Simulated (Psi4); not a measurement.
# singlet C2H6N+: levels of theory compared

We compute a comparison of 3 runs (B3LYP/6-31G*, HSE06/def2-SVPD, TPSSh/def2-SVPD) of singlet C2H6N+. 

The calculation is run with Psi4 1.11.

## Step 1: The molecule

The species is C2H6N+ (9 atoms), typed as a singlet with charge +1. As SMILES of the parent species, `[CH2]CN`. Geometry: relaxed at GFN2-xTB. That shape belongs to the parent species and isn't relaxed for this state.

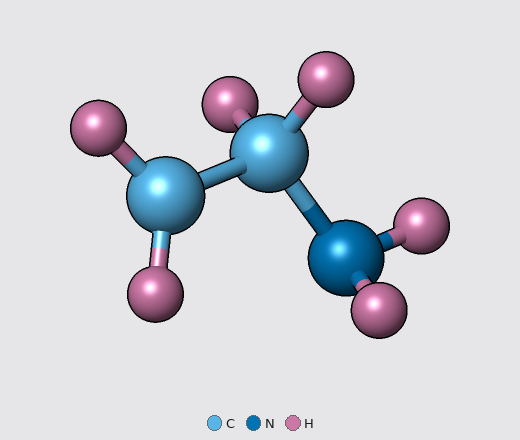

The structure, seen from a chosen angle (carbon blue, nitrogen blue, hydrogen pink).

## Step 2: Energy and gradient at B3LYP/6-31G(d) (spherical functions) (run 1)

input.json reads:

```json
{
 "schema_name": "qcschema_input",
 "schema_version": 1,
 "molecule": {
  "schema_name": "qcschema_molecule",
  "schema_version": 2,
  "symbols": ["C", "C", "N", "H", "H", "H", "H", "H", "H"],
  "geometry": [-1.67363594, 0.9024954, -1.42923766, 0.75687311, -0.05068245, -0.47985815, 0.49724364, -1.36011148, 1.91347998, -1.76092239, 1.81145367, -3.2360804, -3.36677386, 0.65121852, -0.35084655, 2.13011818, 1.54432198, -0.39158905, 1.58264563, -1.39962565, -1.83781535, 2.21050713, -1.85665592, 2.61073223, -0.3760366, -0.24241407, 3.20123385],
  "molecular_charge": 1,
  "molecular_multiplicity": 1,
  "fix_symmetry": "c1"
 },
 "driver": "gradient",
 "model": {
  "method": "b3lyp",
  "basis": "6-31G*"
 },
 "keywords": {
  "puream": true,
  "e_convergence": 1e-09,
  "d_convergence": 1e-08,
  "scf_type": "pk",
  "dft_radial_points": 99,
  "dft_spherical_points": 590
 }
}
```

Command:

```bash
$ psi4 --qcschema input.json -n 1 --memory 1600MB
```

stdout:

```text
Psi4 1.11 release

gradient() will perform analytic gradient computation.

   => Loading Basis Set <=

    Name: 6-31G*
    Role: ORBITAL
    Keyword: BASIS

         ---------------------------------------------------------
                                   SCF
                              RKS Reference
                        1 Threads,   1525 MiB Core
         ---------------------------------------------------------

  ==> Geometry <==

    Molecular point group: c1
    Full point group: C1

[... 141 lines left out ...]
                        Total Energy        Delta E     RMS |[F,P]|
[... 7 lines left out ...]
   @RKS iter   6:  -134.19548390560698    4.45025e-05   4.74194e-04 ADIIS/DIIS
[... 6 lines left out ...]
   @RKS iter  13:  -134.19588677868751   -8.81073e-13   3.19251e-09 DIIS
[... 38 lines left out ...]
    DFT Exchange-Correlation Energy =     -15.9135724680275725
[... 116 lines left out ...]
    Weights Tolerance      =       1.00E-15
[... 1 line left out ...]
  -Total Gradient:
     Atom            X                  Y                   Z
    ------   -----------------  -----------------  -----------------
       1       -0.043721688967     0.012083854587     0.004710084863
       2        0.042070056691     0.013597655465    -0.028001060324
       3       -0.011643302333    -0.015702346007     0.009132227550
[... 5 lines of this table left out ...]
       9        0.002323132676     0.003238170309    -0.007113651177

	total time  =          3 seconds =       0.05 minutes

    Psi4 run time: 0:00:18.95
```

It took 21 s on 1 thread of Intel Xeon Platinum 8259CL at 2.50GHz (Skylake/Cascade Lake), shared host; peak memory 0.99 GiB.

## Step 3: The energy at HSE06/def2-SVPD (run 2)

input.in reads:

```
memory 1.6 GB

molecule molecule1 {
  1 1
  C     -0.885650     0.477580    -0.756320
  C      0.400520    -0.026820    -0.253930
  N      0.263130    -0.719740     1.012570
  H     -0.931840     0.958580    -1.712460
  H     -1.781620     0.344610    -0.185660
  H      1.127210     0.817220    -0.207220
  H      0.837500    -0.740650    -0.972530
  H      1.169750    -0.982500     1.381540
  H     -0.198990    -0.128280     1.694020
  symmetry c1
}

set {
  basis                def2-SVPD
  puream               true
  e_convergence        1e-09
  d_convergence        1e-08
  scf_type             pk
  dft_radial_points    99
  dft_spherical_points 590
}

e = energy("hse06")
```

Command:

```bash
$ psi4 input.in input.out -n 1
```

input.out:

```text
Psi4 1.11 release

   => Loading Basis Set <=

    Name: DEF2-SVPD
    Role: ORBITAL
    Keyword: BASIS

         ---------------------------------------------------------
                                   SCF
                              RKS Reference
                        1 Threads,   1525 MiB Core
         ---------------------------------------------------------

  ==> Geometry <==

    Molecular point group: c1
    Full point group: C1

    Geometry (in Angstrom), charge = 1, multiplicity = 1:

[... 144 lines left out ...]
                        Total Energy        Delta E     RMS |[F,P]|
[... 6 lines left out ...]
   @RKS iter   5:  -133.95486275590494   -1.21418e-02   2.53702e-04 ADIIS/DIIS
[... 5 lines left out ...]
   @RKS iter  11:  -133.95534561147346   -7.80688e-10   6.14025e-08 DIIS
[... 37 lines left out ...]
    Nuclear Repulsion Energy =             76.7426302359549339
[... 5 lines left out ...]
    Total Energy =                       -133.9553456115027075
[... 13 lines left out ...]
 L = 1.  Multiply by 2.5417464519 to convert [e a0] to [Debye]
 Dipole X            :         -0.5775295            0.4515346           -0.1259948
 Dipole Y            :          0.0767820            0.8155955            0.8923775
 Dipole Z            :         -0.3826295           -0.2672196           -0.6498491
 Magnitude           :                                                    1.1110878

 ------------------------------------------------------------------------------------

	total time  =         91 seconds =       1.52 minutes

    Psi4 run time: 0:01:31.58
```

It took 94 s on 1 thread of Intel Xeon Platinum 8259CL at 2.50GHz (Skylake/Cascade Lake), shared host; peak memory 0.72 GiB.

## Step 4: Energy and forces at TPSSh/def2-SVPD (run 3)

input.dat reads:

```
memory 1.6 GB

molecule {
  1 1
  C
  C 1 r2
  N 2 r3 1 a3
  H 1 r4 2 a4 3 d4
  H 1 r5 4 a5 2 d5
  H 2 r6 3 a6 1 d6
  H 2 r7 6 a7 1 d7
  H 3 r8 2 a8 7 d8
  H 3 r9 8 a9 2 d9

  r2 = 1.47005
  r3 = 1.450185
  a3 = 112.30398
  r4 = 1.071307
  a4 = 119.78775
  d4 = -176.4016
  r5 = 1.070559
  a5 = 119.69796
  d5 = -178.36397
  r6 = 1.114748
  a6 = 112.76462
  d6 = 123.56939
  r7 = 1.103128
  a7 = 105.01185
  d7 = 118.09098
  r8 = 1.01348
  a8 = 110.92095
  d8 = 63.98928
  r9 = 1.013782
  a9 = 108.31961
  d9 = -121.52908
  units angstrom
  symmetry c1
  no_reorient
  no_com
}

set puream true
set e_convergence 1e-09
set d_convergence 1e-08
set scf_type pk
set dft_radial_points 99
set dft_spherical_points 590

e, wfn = gradient('tpssh/def2-SVPD', return_wfn=True)
oeprop(wfn, 'DIPOLE', 'LOWDIN_CHARGES', 'QUADRUPOLE', title='TPSSH')
```

Command:

```bash
$ psi4 -n 1 input.dat output.dat
```

output.dat:

```text
Psi4 1.11 release

gradient() will perform analytic gradient computation.

   => Loading Basis Set <=

    Name: DEF2-SVPD
    Role: ORBITAL
    Keyword: BASIS

         ---------------------------------------------------------
                                   SCF
                              RKS Reference
                        1 Threads,   1525 MiB Core
         ---------------------------------------------------------

  ==> Geometry <==

    Molecular point group: c1
    Full point group: C1

[... 91 lines left out ...]
    Weights Tolerance      =       1.00E-15
[... 55 lines left out ...]
   @RKS iter   6:  -134.12004511789146   -2.50087e-05   2.58859e-04 ADIIS/DIIS
[... 7 lines left out ...]
  Energy and wave function converged.
[... 39 lines left out ...]
    VV10 Nonlocal Energy =                  0.0000000000000000
[... 138 lines left out ...]
 Dipole Z            :         -0.5802753            0.0238872           -0.5563881
[... 9 lines left out ...]
 ------------------------------------------------------------------------------------
  Lowdin Charges: (a.u.)
   Center  Symbol    Alpha    Beta     Spin     Total
       1     C     2.74966  2.74966  0.00000  0.50069
       2     C     2.99410  2.99410  0.00000  0.01180
       3     N     3.40845  3.40845  0.00000  0.18310
[... 5 lines of this table left out ...]
       9     H     0.49538  0.49538  0.00000  0.00924

  Total alpha = 12.00000, Total beta = 12.00000, Total charge =  1.00000

    Psi4 run time: 0:02:24.12
```

It took 2.4 min on 1 thread of Intel Xeon Platinum 8259CL at 2.50GHz (Skylake/Cascade Lake), shared host; peak memory 0.61 GiB.

## Step 5: All runs side by side

```
run                               level      task  energy (Eh)  HOMO energy (eV)  LUMO energy (eV)  HOMO–LUMO gap (eV)  wall time
  1  B3LYP/6-31G* (spherical functions)  gradient  -134.195887            -12.68            -10.58                2.11       21 s
  2                     HSE06/def2-SVPD    energy  -133.955346            -12.77            -10.92                1.85       94 s
  3                     TPSSh/def2-SVPD  gradient  -134.120583            -12.49            -10.94                1.55    2.4 min
```

## Step 6: Summary of results

| quantity | value |
| --- | --- |
| run 3: total energy | -134.12058 Eh |
| run 3: HOMO energy | -12.49 eV |
| run 3: LUMO energy | -10.94 eV |
| run 3: HOMO–LUMO gap | 1.55 eV |
| run 3: largest force on an atom | 2.981 eV/Å |

The HOMO–LUMO gap runs from 1.55 eV (TPSSh/def2-SVPD) to 2.11 eV (B3LYP/6-31G*). Basis or surroundings differ between these two runs. Totals of different functionals can't be ranked against each other. All runs together took 4.4 min, the longest 2.4 min.
